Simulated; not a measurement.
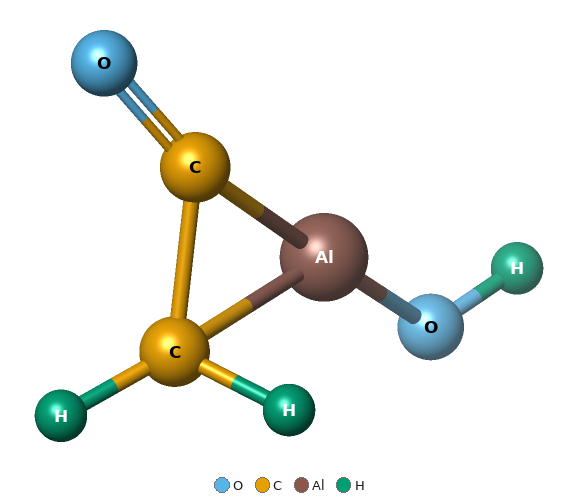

The picture shows the input geometry.

The calculation was set up as follows.

```yaml
crystal:
  periodic: [false, false, false]
  atoms:
    - {symbol: O, position_ang: [1.292745, -1.483863, 1.597236]}
    - {symbol: C, position_ang: [0.647011, -0.665784, 1.024665]}
    - {symbol: C, position_ang: [1.043503, 0.457807, 0.133400]}
    - {symbol: Al, position_ang: [-0.738213, -0.228335, -0.314761]}
    - {symbol: O, position_ang: [-1.926843, 0.072678, -1.470447]}
    - {symbol: H, position_ang: [0.513853, 1.358034, 0.510123]}
    - {symbol: H, position_ang: [2.091537, 0.667733, -0.087514]}
    - {symbol: H, position_ang: [-2.831494, -0.235370, -1.448602]}
basis:
  gaussian: {orbitals: def2-SVP}
magnetization: {spin_polarized: true, initial_magnetization: 0}
hamiltonian: {xc: {name: PBE}, dispersion: d4}
md: {timestep: 0.5 fs, n_steps: 30, ensemble: nve, temperature: 300, initial_velocities: maxwell_boltzmann, seed: 512}
```

It was started with:

```sh
dft run in.yaml --threads 2 --pin off --events-out ev --progress --plain --max-ram 4352MiB
```

Result (its end):

```
mean field -12795.85038504 eV, -470.2388283114 hartree, gradient 1.4e-5 eV, S^2 0.000000; 2 other end points of the search recorded, 0 dependent functions left out
the calculation of the forces begins
reference -12795.85042160 eV, -470.2388296550 hartree; 22, 22 occupied and 67, 67 virtual orbitals, 969 factors
md step    30: t =    15.00 fs  T =   248.6 K  F+E_penalty+E_count = -12795.99034590 eV  E_kin = 0.192801 eV  conserved = -12795.79754459 eV  (41 SCF iters, 3 dispersion substeps)
Total energy: -12795.99038246 eV, -470.2439731217 hartree
Atom 0 at     1.326571    -1.529769     1.611533 Å, force    -0.359768     1.211525    -0.689618 eV/Å
Atom 1 at     0.715157    -0.635612     1.058027 Å, force     0.406355    -0.583704    -0.062095 eV/Å
Atom 2 at     1.013530     0.479651     0.065709 Å, force     0.916735    -0.674912     0.583111 eV/Å
Atom 3 at    -0.793432    -0.251885    -0.245340 Å, force    -0.932529     0.046456    -0.590831 eV/Å
Atom 4 at    -1.887757     0.099350    -1.546031 Å, force     0.261238    -0.072051     0.318297 eV/Å
Atom 5 at     0.415103     1.330033     0.478062 Å, force     0.050859     0.319621    -0.037967 eV/Å
Atom 6 at     2.063740     0.774336    -0.249623 Å, force    -0.647521    -0.179312     0.259085 eV/Å
Atom 7 at    -2.838989     0.001867    -1.730850 Å, force     0.304632    -0.067623     0.220018 eV/Å
Dipole moment:    -0.459801     0.300123    -0.303911 e Å
```

The run converged.

Timing: the run behind this (8 atoms in its input) took 69 s of wall time on 2 threads of Arm Neoverse V1. The host was shared, so the time is rough. The program was a development build.
